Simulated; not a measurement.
**C3H4AlGa: density, localisation and related maps**

The calculation's input:

```
crystal:
  periodic: [false, false, false]
  atoms:
    - {symbol: C, position_ang: [-1.323141, -0.946384, 2.160799]}
    - {symbol: C, position_ang: [-0.259044, 1.211350, -1.603258]}
    - {symbol: C, position_ang: [-0.648533, -0.239376, 1.397232]}
    - {symbol: Al, position_ang: [0.385746, 0.852133, 0.206429]}
    - {symbol: Ga, position_ang: [-2.413786, -2.095775, 3.427587]}
    - {symbol: H, position_ang: [0.565001, 1.285068, -2.332775]}
    - {symbol: H, position_ang: [-0.972768, 0.449614, -1.956419]}
    - {symbol: H, position_ang: [-0.786239, 2.183381, -1.627036]}
    - {symbol: H, position_ang: [1.742566, 1.460954, 0.751355]}
basis:
  gaussian:
    orbitals: def2-TZVPD
magnetization:
  spin_polarized: false
  initial_magnetization: 0
hamiltonian:
  xc: {name: PBE0}
output: {forces: true, orbitals: {seedname: orbitals}}
```

Launched as:

```sh
dft run input.yaml --threads 2 --pin off --max-ram 4350MiB --events-out events.jsonl --progress --plain --runs-dir runs
```

Geometry: B3LYP-D3(BJ)/def2-SVP.

The calculation used isolated molecule in a Gaussian basis; Kohn-Sham density functional theory, functional PBE0.

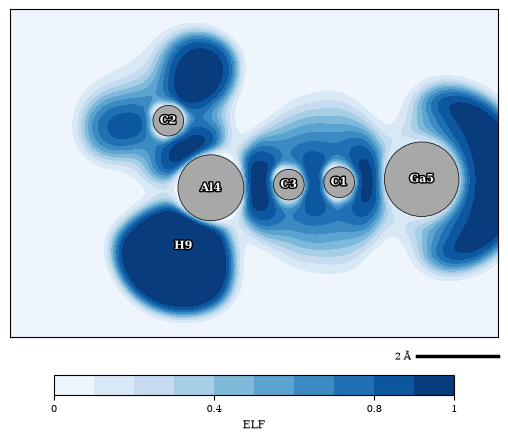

Figure 1. ELF on the plane of atoms C2, Al4 and H9. Grey discs cover the atomic cores.

Describe what can be read from this map.

Answer.
- Atoms in the plane: C, Al, Ga and H.
- C–C (1.24 Å): the ELF peaks at about 0.90 between the atoms; a multiple bond.
- C–Al (1.92 Å): the ELF peaks at about 0.95 between the atoms: a polar covalent bond.
- C–Ga (2.03 Å): the ELF peaks at about 0.95 in the valence shell of C, 0.7 Å from its nucleus, and is about 0.50 at the midpoint.
- Al–H (1.58 Å): the ELF climbs to about 1 towards the hydrogen.

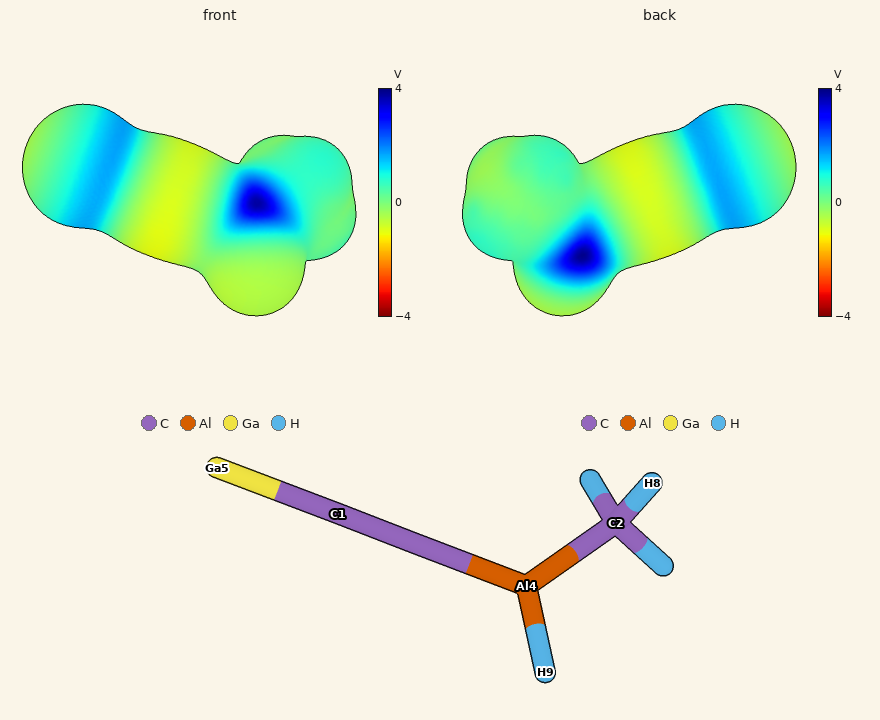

Figure 2. The molecular electrostatic potential painted on the density surface at 0.002 e/bohr³, seen from the front and from behind; the colour scale runs from red (negative) to blue (positive). The bare structure is drawn below in the same view.

Which sites attract a positive test charge, and which a negative one?

Answer. A positive charge is drawn to the negative regions and a negative charge to the positive ones. The most negative region (about −1.0 V, or −23 kcal/mol for a unit charge) lies over C1 and C3, the most positive (about +3.6 V, or +83 kcal/mol for a unit charge) over Al4.

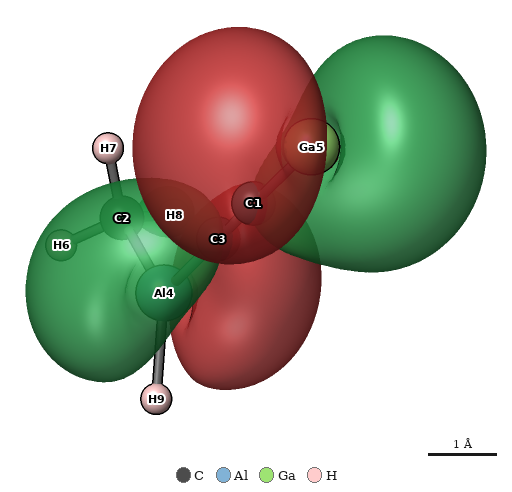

Figure 3. The LUMO at ±0.06 Å⁻³ᐟ² (green and red are the two phases), seen at an oblique angle.

Where does this orbital lie, and at what energy?

Answer. Its weight (Hirshfeld) is mainly on Ga5 (about 55 %), Al4 (about 20 %), C1 (about 10 %) and C3 (about 10 %). Its energy is −2.11 eV.

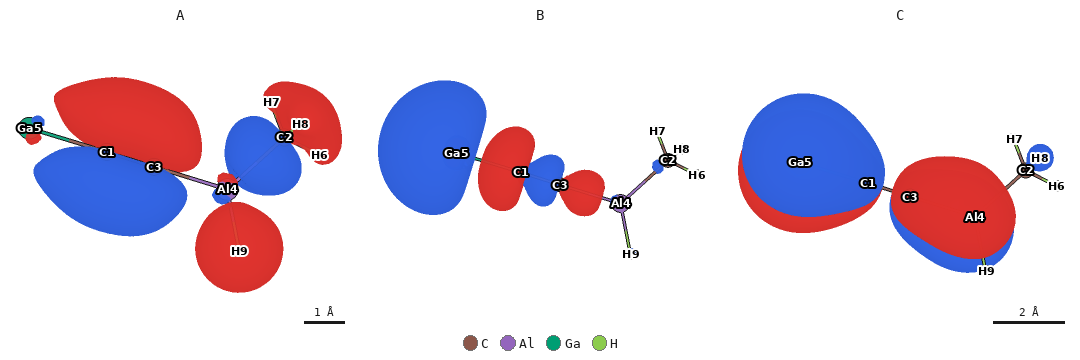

Figure 4. Three frontier orbitals at ±0.06 Å⁻³ᐟ² (blue and red are the two phases), in no order.

Order the three orbitals by energy and name them.

Answer. A is the HOMO−1 (−7.55 eV). Its weight (Hirshfeld) is mainly on C1 (about 35 %), C3 (about 30 %), C2 (about 10 %), Al4 (about 10 %) and H9 (about 10 %); π-bonding across C1–C3. B is the HOMO (−6.74 eV). It lies mainly on Ga5 (about 75 %) and C1 (about 20 %). C is the LUMO (−2.11 eV). It lies mainly on Ga5 (about 55 %), Al4 (about 20 %), C1 (about 10 %) and C3 (about 10 %).

What is the HOMO–LUMO gap?

Answer. 4.63 eV between the orbital energies.

Run time: the run behind this (9 atoms in its input) took 21 s (wall time) on 2 threads of Intel Xeon at 2.5 GHz (Skylake/Cascade Lake). The host was shared, and the program was a development build.
